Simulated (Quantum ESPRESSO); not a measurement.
# λ and ρ(T) of Al (Fm-3m) from pw.x, ph.x and EPW, part 3 of 5

How strongly do phonons scatter the electrons of Al (Fm-3m), and how dense must the meshes be?

Quantum ESPRESSO 7.5; DFT PBEsol, scalar-relativistic, plane waves, PseudoDojo 0.4.1 norm-conserving pseudopotentials.

So far. Step 3 (Ground state): The Fermi level lies at 8.130 eV and the pressure is -0.001 GPa. Step 4 (Phonons on the coarse mesh): The lowest mode off the zone centre lies at 115 cm⁻¹ and the highest of all solved modes at 330 cm⁻¹, so the solved wavevectors are stable. The acoustic modes at the centre lie within 2.3 cm⁻¹ of zero before the sum rule is imposed.

## 7. Wannier functions and couplings

Projections Al s, p start 4 Wannier functions; states up to 5.0 eV over the Fermi level are frozen. Hamiltonian, force constants and couplings go to real space.

File epw1.in:

```
--
&inputepw
   prefix = 'x'
   outdir = './tmp'
   dvscf_dir = './save'
   elph = .true.
   etf_mem = 1
   nbndsub = 4
   use_ws = .true.
   vme = 'wannier'
   asr_typ = 'crystal'
   nk1 = 12
   nk2 = 12
   nk3 = 12
   nq1 = 4
   nq2 = 4
   nq3 = 4
   amass(1) = 26.9815
   epwwrite = .true.
   epwread = .false.
   wannierize = .true.
   num_iter = 300
   dis_win_max = 42.26
   dis_froz_max = 13.13
   proj(1) = 'Al:s;p'
   wdata(1) = 'dis_num_iter = 600'
   wdata(2) = 'guiding_centres = .true.'
   wdata(3) = 'num_print_cycles = 50'
   wdata(4) = 'dis_mix_ratio = 0.7'
   band_plot = .true.
   filkf = 'path.dat'
   filqf = 'path.dat'
   fsthick = 100.0
   efermi_read = .true.
   fermi_energy = 8.1303
/
```

Command:

```
$ OMP_NUM_THREADS=1 mpirun -n 8 epw.x -nk 8 -in epw1.in > epw1.out
```

The log of the run:

```text
[the first part of the log is left out]
     Construct the Wigner-Seitz cell using Wannier centers and atomic positions
     Number of WS vectors for electrons     1957
     Number of WS vectors for phonons       93
     Number of WS vectors for electron-phonon       93
     Maximum number of cores for efficient parallelization       93
     Inside velocity step 1
     Velocity matrix elements calculated
     Writing Hamiltonian, Dynamical matrix and EP vertex in Wann rep to file
     ===================================================================
     Memory usage:  VmHWM =       265Mb
                   VmPeak =       734Mb
     ===================================================================
     Using q-mesh file: path.dat
     WARNING: q-point weigths do not add up to 1 [loadqmesh_serial]
     Size of q point mesh for interpolation:         43
     Using k-mesh file: path.dat
     WARNING: k-point weigths do not add up to 1 [loadkmesh_para]
     Size of k point mesh for interpolation:         43
     Fermi energy coarse grid =   7.986231 eV
     ===================================================================
     Fermi energy is read from the input file: Ef =   8.130300 eV
     ===================================================================
              ibndmin =     1  ebndmin =    -3.186 eV
              ibndmax =     4  ebndmax =    23.037 eV
     Number of ep-matrix elements per pool :          288 ~=    2.25 Kb (@ 8 bytes/ DP)
     We only need to compute       43 q-points
     ===================================================================
     Memory usage:  VmHWM =       265Mb
                   VmPeak =       734Mb
     ===================================================================
```

Run time: 7.5 min. Hardware: 8 MPI ranks of Arm Neoverse N1, shared host.

Numbers from this step:

```
r.m.s. error of the interpolated bands from 2 eV under to 1 eV over the Fermi level : 32.4 meV
largest error in that range                                                         : 82.5 meV
spreads of the Wannier functions                                                    : 2.34, 3.622, 3.622, 3.622 Å²
lowest interpolated frequency on the path                                           : 0 cm⁻¹
```

Electronic bands along the path, in eV, zero at the Fermi level; # counts the bands kept:

| point | #1 | #2 | #3 | #4 | #5 |
| --- | --- | --- | --- | --- | --- |
| K | -1.96 | -1.44 | -0.40 | 6.62 | 8.28 |
| Γ | -11.32 | 12.69 | 12.69 | 12.69 | 14.29 |
| L | -4.72 | -4.44 | 11.51 | 11.51 | 11.56 |
| W | -0.91 | -0.91 | 0.09 | 1.19 | 15.96 |
| X | -3.01 | -1.65 | 5.24 | 5.65 | 5.65 |

The same for Wannier interpolation:

| point | #1 | #2 | #3 | #4 |
| --- | --- | --- | --- | --- |
| K | -2.00 | -1.43 | -0.41 | 6.63 |
| Γ | -11.32 | 14.79 | 14.79 | 14.79 |
| L | -4.72 | -4.44 | 11.57 | 11.57 |
| W | -0.91 | -0.91 | 0.09 | 1.19 |
| X | -3.01 | -1.65 | 5.65 | 5.65 |

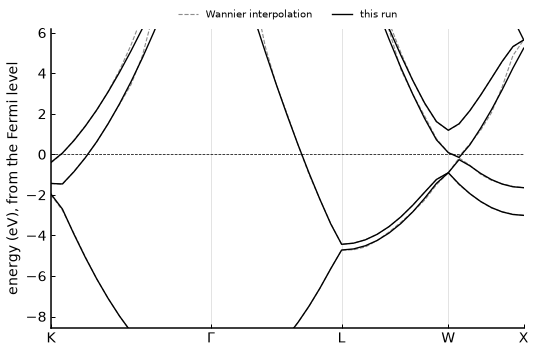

Electronic bands along the path; dashed: Wannier interpolation.

Phonon branches along the path, in cm⁻¹:

| point | branch 1 | branch 2 | branch 3 |
| --- | --- | --- | --- |
| K | 194 | 267 | 298 |
| Γ | 0 | 0 | 0 |
| L | 146 | 146 | 330 |
| W | 225 | 279 | 279 |
| X | 205 | 205 | 328 |

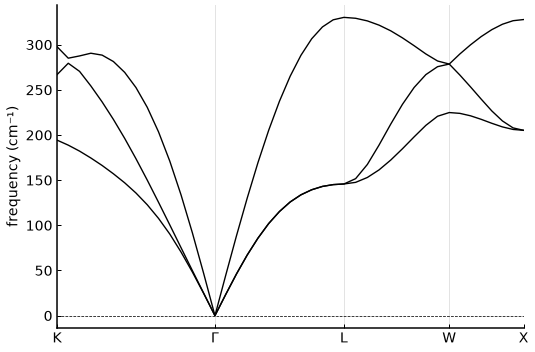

Phonon branches along the path.

Near the Fermi level the interpolated bands miss those of pw.x by 32 meV r.m.s. and 82 meV at most, each level matched to the nearest interpolated one, which blurs fine features of the Fermi surface.

## 8. Coupling and Tc: fine k 20×20×20, q 10×10×10, width 0.15 eV, window 0.61 eV

The couplings are interpolated to a fine mesh near the Fermi level; their sum gives α²F and λ, and the linearised gap equation gives Tc.

File a2f-1.in:

```
--
&inputepw
   prefix = 'x'
   outdir = './tmp'
   dvscf_dir = './save'
   elph = .true.
   etf_mem = 1
   nbndsub = 4
   use_ws = .true.
   vme = 'wannier'
   asr_typ = 'crystal'
   nk1 = 12
   nk2 = 12
   nk3 = 12
   nq1 = 4
   nq2 = 4
   nq3 = 4
   amass(1) = 26.9815
   epwwrite = .false.
   epwread = .true.
   wannierize = .false.
   nkf1 = 20
   nkf2 = 20
   nkf3 = 20
   nqf1 = 10
   nqf2 = 10
   nqf3 = 10
   mp_mesh_k = .true.
   ephwrite = .true.
   eliashberg = .true.
   liso = .true.
   limag = .true.
   tc_linear = .true.
   tc_linear_solver = 'lapack'
   fsthick = 0.61
   degaussw = 0.15
   degaussq = 0.5
   nqstep = 500
   muc = 0.13
   wscut = 0.3
   nsiter = 500
   nstemp = 7
   temps = 0.5 1.0 2.0 4.0 8.0 16.0 32.0
/
```

Command:

```
$ OMP_NUM_THREADS=1 mpirun -n 8 epw.x -nk 8 -in a2f-1.in > a2f-1.out
```

The log of the run:

```text
[the first part of the log is left out]
            Electron smearing (eV) =    0.150000000000000D+00
                 Fermi window (eV) =    0.610000000000000D+00
     Finish writing .ephmat files
     ===================================================================
     Memory usage:  VmHWM =        42Mb
                   VmPeak =       518Mb
     ===================================================================
     Finish writing dos file x.dos
     Finish writing phdos files x.phdos and x.phdos_proj
     ===================================================================
     Solve isotropic Eliashberg equations
     ===================================================================
     Finish reading freq file
                  Fermi level (eV) =     8.1649190521E+00
     DOS(states/spin/eV/Unit Cell) =     1.8659843495E-01
            Electron smearing (eV) =     1.5000000000E-01
                 Fermi window (eV) =     6.1000000000E-01
     Nr irreducible k-points within the Fermi shell =        54 out of       256
           2 bands within the Fermi window
     Finish reading egnv file
     Max nr of q-points =       228
     Finish reading ikmap files
     Start reading .ephmat files
     Finish reading .ephmat files
     a2f file is not found to estimate initial gap: calculating a2f files
     Finish reading a2f file
     Electron-phonon coupling strength =    0.4391684
     Estimated Tc using McMillan expression =   1.0551 K for muc =   0.1300
     Estimated Tc using Allen-Dynes modified McMillan expression =   1.0714 K
     Estimated Tc using SISSO machine learning model =   1.1220 K
     Estimated w_log =  25.8334 meV
     Estimated BCS superconducting gap using McMillan Tc =   0.1600 meV
     WARNING WARNING WARNING
     The code may crash since tempsmax =   32.000 K is larger than McMillan Tc =     1.055 K
     Start: Solving (isotropic) linearized Eliashberg equation with solver = lapack
     For the first Temp.    0.50  K
       Total number of frequency points nsiw(     1) =   1108
       Cutoff frequency wscut =     0.3001
     Superconducting transition temp. Tc is the one which has Max. eigenvalue close to 1
      -----------------------------------------------------------------
             Temp.       Max.         nsiw     wscut    Nr. of iters
             (K)       eigenvalue    (itemp)   (eV)      to Converge
      -----------------------------------------------------------------
             0.50      1.4041610     1108      0.3001        1
             1.00      1.1947929      554      0.3002        1
             2.00      0.9870326      277      0.3005        1
             4.00      0.7818533      139      0.3021        1
             8.00      0.5797466       69      0.3010        1
            16.00      0.3849766       35      0.3075        1
            32.00      0.2026173       17      0.3032        1
      -----------------------------------------------------------------
     Finish: Solving (isotropic) linearized Eliashberg equation
```

Elapsed: 96 s, on 8 MPI ranks.

This step gave:

```
coupling constant λ                  : 0.4392
log mean phonon energy ħω_log        : 25.83 meV
density of states at the Fermi level : 0.1866 states/eV a spin and cell
Fermi level on the fine mesh         : 8.165 eV
```

The a2F has structure finer than the step of the table below, so its rows give means over 2 meV, whole bins alone (the curve runs from 0.09 to 44.8 meV). Peaks (meV: height): 19.9: 0.164, 22.8: 0.313, 28.2: 0.285, 30.7: 0.326, 37.6: 0.86.

The a2F by phonon energy; means over each step:

| phonon energy (meV) | a2F |
| --- | --- |
| 4 | 0 |
| 6 | 0.0178 |
| 8 | 0.0143 |
| 10 | 0.00774 |
| 12 | 0.0628 |
| 14 | 0.0318 |
| 16 | 0.0525 |
| 18 | 0.0712 |
| 20 | 0.132 |
| 22 | 0.161 |
| 24 | 0.182 |
| 26 | 0.193 |
| 28 | 0.199 |
| 30 | 0.227 |
| 32 | 0.177 |
| 34 | 0.224 |
| 36 | 0.545 |
| 38 | 0.589 |
| 40 | 0.163 |
| 42 | 0.00133 |

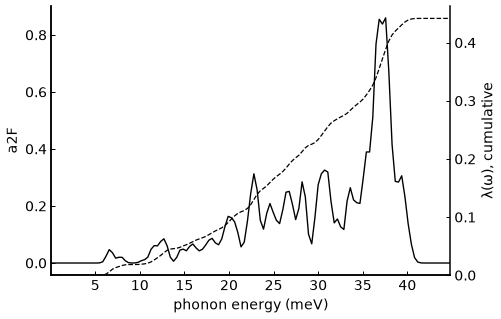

A2F against phonon energy. The dashed line is the running λ.

λ = 0.439 and ħω_log = 25.8 meV. The eigenvalue passes 1 near 1.9 K.

## 9. Resistivity: fine k 24×24×24, q 12×12×12, adaptive width, window 0.32 eV

The Boltzmann equation is solved by iteration on a fine mesh; only states within the window around the Fermi level enter.

File bte-1.in:

```
--
&inputepw
   prefix = 'x'
   outdir = './tmp'
   dvscf_dir = './save'
   elph = .true.
   etf_mem = 1
   nbndsub = 4
   use_ws = .true.
   vme = 'wannier'
   asr_typ = 'crystal'
   nk1 = 12
   nk2 = 12
   nk3 = 12
   nq1 = 4
   nq2 = 4
   nq3 = 4
   amass(1) = 26.9815
   epwwrite = .false.
   epwread = .true.
   wannierize = .false.
   nkf1 = 24
   nkf2 = 24
   nkf3 = 24
   nqf1 = 12
   nqf2 = 12
   nqf3 = 12
   mp_mesh_k = .true.
   scattering = .true.
   iterative_bte = .true.
   epmatkqread = .false.
   assume_metal = .true.
   int_mob = .false.
   carrier = .false.
   ngaussw = -99
   mob_maxiter = 200
   broyden_beta = 0.7
   fsthick = 0.32
   degaussw = 0.0
   nstemp = 6
   temps = 150 200 273 300 400 500
   restart = .false.
   selecqread = .false.
/
```

Command:

```
$ OMP_NUM_THREADS=1 mpirun -n 8 epw.x -nk 8 -in bte-1.in > bte-1.out
```

The log of the run:

```text
[the first part of the log is left out]
     =============================================================================================
     Start solving iterative Boltzmann Transport Equation
     =============================================================================================
     Iteration number:         1
     =============================================================================================
       Temp     Fermi        DOS        Population SR                 Conductivity
        [K]      [eV]    [states/Ry] [carriers per cell]               [Ohm.cm]^-1
     =============================================================================================
      150.000   8.1363   0.42115E+01   0.00000E+00    0.117142E+07   -0.224915E-11    0.223613E-11
                                       0.71054E-14   -0.374859E-11    0.117142E+07    0.214607E-10
                                       0.35527E-14    0.223662E-11    0.149007E-10    0.117142E+07
      200.000   8.1365   0.46012E+01   0.00000E+00    0.887252E+06   -0.937148E-13    0.855388E-13
                                      -0.35527E-14   -0.937148E-13    0.887252E+06   -0.431088E-11
                                       0.35527E-14   -0.663922E-12   -0.168687E-11    0.887252E+06
      273.000   8.1368   0.51602E+01   0.00000E+00    0.635972E+06    0.656004E-12   -0.429652E-14
                                       0.17070E-14   -0.112385E-11    0.635972E+06    0.751183E-12
                                       0.17208E-14    0.746325E-12   -0.262401E-11    0.635972E+06
      300.000   8.1369   0.53266E+01   0.17764E-14    0.575729E+06   -0.937148E-13   -0.206584E-11
                                       0.62294E-14    0.187430E-12    0.575729E+06   -0.411906E-11
                                      -0.79693E-14   -0.565417E-12   -0.393309E-11    0.575729E+06
      400.000   8.1371   0.56778E+01   0.00000E+00    0.430276E+06   -0.562289E-12    0.372621E-12
                                      -0.62185E-14   -0.468208E-12    0.430276E+06   -0.551032E-12
                                       0.17733E-14    0.185461E-12    0.338691E-11    0.430276E+06
      500.000   8.1372   0.57042E+01   0.00000E+00    0.345270E+06   -0.281144E-12    0.747693E-12
                                       0.31019E-14   -0.656187E-12    0.345270E+06   -0.375591E-12
                                      -0.45753E-15    0.186045E-12   -0.393602E-11    0.345270E+06
                                                      0.117142E+07    Max error
     [...]
     Iteration number:        32
     =============================================================================================
       Temp     Fermi        DOS        Population SR                 Conductivity
        [K]      [eV]    [states/Ry] [carriers per cell]               [Ohm.cm]^-1
     =============================================================================================
      150.000   8.1363   0.42115E+01   0.00000E+00    0.121684E+07    0.224915E-11   -0.762967E-12
                                       0.00000E+00    0.749718E-12    0.121684E+07    0.243658E-11
                                       0.35527E-14   -0.762396E-12    0.356116E-11    0.121684E+07
      200.000   8.1365   0.46012E+01   0.00000E+00    0.919858E+06    0.937148E-13   -0.300721E-11
                                       0.88818E-14    0.224915E-11    0.919858E+06   -0.754404E-11
                                      -0.17764E-14    0.224114E-11    0.782519E-11    0.919858E+06
      273.000   8.1368   0.51602E+01   0.17764E-14    0.658629E+06    0.000000E+00    0.861103E-13
                                      -0.87875E-15   -0.470359E-12    0.658629E+06   -0.106623E-10
                                      -0.86931E-15    0.370461E-12   -0.184501E-11    0.658629E+06
      300.000   8.1369   0.53266E+01   0.00000E+00    0.596126E+06    0.749718E-12   -0.444091E-14
                                      -0.35393E-14    0.640628E-15    0.596126E+06    0.358560E-11
                                      -0.15100E-13    0.558535E-12    0.320680E-11    0.596126E+06
      400.000   8.1371   0.56778E+01   0.00000E+00    0.445752E+06    0.562289E-12   -0.168785E-11
                                      -0.31043E-14    0.374127E-12    0.445752E+06    0.581142E-11
                                       0.66414E-14   -0.377241E-12    0.693197E-11    0.445752E+06
      500.000   8.1372   0.57042E+01  -0.44409E-15    0.357696E+06    0.187430E-12   -0.189597E-12
                                      -0.60715E-17    0.374859E-12    0.357696E+06    0.226087E-11
                                      -0.17876E-14    0.466937E-12    0.761433E-12    0.357696E+06
                                                      0.542263E-06    Max error
```

It took 98 s on 8 MPI ranks.

Numbers from this step:

```
iterations           : 32
resistivity at 300 K : 1.677 μΩ cm
```

Resistivity, by row:

| T (K) | rho_xx (μΩ cm) | rho_yy | rho_zz | relaxation-time approximation, mean of the axes (μΩ cm) |
| --- | --- | --- | --- | --- |
| 150 | 0.8218 | 0.8218 | 0.8218 | 1.019 |
| 200 | 1.087 | 1.087 | 1.087 | 1.342 |
| 273 | 1.518 | 1.518 | 1.518 | 1.867 |
| 300 | 1.677 | 1.677 | 1.677 | 2.061 |
| 400 | 2.243 | 2.243 | 2.243 | 2.758 |
| 500 | 2.796 | 2.796 | 2.796 | 3.432 |

ρ(300 K) = 1.68 μΩ cm; the relaxation-time start gave 2.06. One mesh does not show convergence. The largest adaptive width printed is 1.05 eV, against a window of 0.32 eV outside which no state is counted.

## 10. Coupling and Tc, input with a fault, fine q mesh 14×14×14, fine mesh 14×14×14

A variant of the settings follows.

File bad.in:

```
--
&inputepw
   prefix = 'x'
   outdir = './tmp'
   dvscf_dir = './save'
   elph = .true.
   etf_mem = 1
   nbndsub = 4
   use_ws = .true.
   vme = 'wannier'
   asr_typ = 'crystal'
   nk1 = 12
   nk2 = 12
   nk3 = 12
   nq1 = 4
   nq2 = 4
   nq3 = 4
   amass(1) = 26.9815
   epwwrite = .false.
   epwread = .true.
   wannierize = .false.
   nkf1 = 14
   nkf2 = 14
   nkf3 = 14
   nqf1 = 14
   nqf2 = 14
   nqf3 = 14
   mp_mesh_k = .true.
   ephwrite = .true.
   eliashberg = .true.
   liso = .true.
   limag = .true.
   tc_linear = .true.
   tc_linear_solver = 'lapack'
   fsthick = 0.4
   degaussw = 0.6
   degaussq = 0.5
   nqstep = 500
   muc = 0.13
   wscut = 0.3
   nsiter = 500
   nstemp = 7
   temps = 0.5 1.0 2.0 4.0 8.0 16.0 32.0
/
```

Command:

```
$ OMP_NUM_THREADS=1 mpirun -n 8 epw.x -nk 8 -in bad.in > bad.out
```

The log of the run:

```text
[banner, memory and clock lines left out]
``:oss/
                           `.+s+.     .+ys--yh+     `./ss+.
                          -sh//yy+`   +yy   +yy    -+h+-oyy
                          -yh- .oyy/.-sh.   .syo-.:sy-  /yh
                 `.-.`    `yh+   -oyyyo.     `/syys:    oys      `.`
               `/+ssys+-` `sh+      `                   oys`   .:osyo`
               -yh- ./syyooyo`                          .sys+/oyo--yh/
               `yy+    .-:-.                             `-/+/:`  -sh-
                /yh.                                              oys
          ``..---hho---------`   .---------..`      `.-----.`    -hd+---.
       `./osmNMMMMMMMMMMMMMMMs. +NNMMMMMMMMNNmh+.   yNMMMMMNm-  oNMMMMMNmo++:`
       +sy--/sdMMMhyyyyyyyNMMh- .oyNMMmyyyyyhNMMm+` -yMMMdyyo:` .oyyNMMNhs+syy`
       -yy/   /MMM+.`-+/``mMMy-   `mMMh:`````.dMMN:` `MMMy-`-dhhy```mMMy:``+hs
        -yy+` /MMMo:-mMM+`-oo/.    mMMh:     `dMMN/`  dMMm:`dMMMMy..MMMo-.+yo`
         .sys`/MMMMNNMMMs-         mMMmyooooymMMNo:   oMMM/sMMMMMM++MMN//oh:
          `sh+/MMMhyyMMMs- `-`     mMMMMMMMMMNmy+-`   -MMMhMMMsmMMmdMMd/yy+
    `-/+++oyy-/MMM+.`/hh/.`mNm:`   mMMd+/////:-.`      NMMMMMd/:NMMMMMy:/yyo/:.`
   +os+//:-..-oMMMo:--:::-/MMMo. .-mMMd+---`           hMMMMN+. oMMMMMo. `-+osyso:`
   syo     `mNMMMMMNNNNNNNNMMMo.oNNMMMMMNNNN:`         +MMMMs:`  dMMMN/`     ``:syo
   /yh`     :syyyyyyyyyyyyyyyy+.`+syyyyyyyyo:`         .oyys:`   .oyys:`        +yh
   -yh-        ````````````````    `````````              ``        ``          oys
   -+h/------------------------::::::::://////++++++++++++++++++++++///////::::/yd:
   shdddddddddddddddddddddddddddddhhhhhhhhyyyyyssssssssssssssssyyyyyyyhhhhhhhddddh`
 Lee, H., Poncé, S., Bushick, K., Hajinazar, S., Lafuente-Bartolome, J.,Leveillee, J.,
    Lian, C., Lihm, J., Macheda, F., Mori, H., Paudyal, H., Sio, W., Tiwari, S.,
 Zacharias, M., Zhang, X., Bonini, N., Kioupakis, E., Margine, E.R., and Giustino F.,
                                                     npj Comput Mater 9, 156 (2023)
     Program EPW v.6.0
 %%%%%%%%%%%%%%%%%%%%%%%%%%%%%%%%%%%%%%%%%%%%%%%%%%%%%%%%%%%%%%%%%%%%%%%%%%%%%%
     Error in routine readin (1):
      degaussw too close to fsthick
 %%%%%%%%%%%%%%%%%%%%%%%%%%%%%%%%%%%%%%%%%%%%%%%%%%%%%%%%%%%%%%%%%%%%%%%%%%%%%%
     stopping ...
MPI_ABORT was invoked on rank 0 in communicator MPI_COMM_WORLD
  Proc: [[10446,1],0]
  Errorcode: 1
You may or may not see output from other processes, depending on
exactly when Open MPI kills them.
prterun has exited due to process rank 0 with PID 0 on node (host) calling
"abort". This may have caused other processes in the application to be
terminated by signals sent by prterun (as reported here).
```

It took 0.54 s on 8 MPI ranks.

The input was rejected at the start.

The program's message: “Error in routine readin (1): degaussw too close to fsthick”

The fault put into the input: a delta width larger than the window.

(Continued in part 4 of 5.)

[The logs of pw.x and epw.x are selected lines.]

[Logs are printed without paths, hosts, clocks, repeated set-up lines and the standing remarks that a program may print on its own settings, such as how far it seeks lower states.]

[Hosts, paths, dates, database ids (printed as entryN), source tags and the programs' standing remarks are cut or masked in the printed files.]
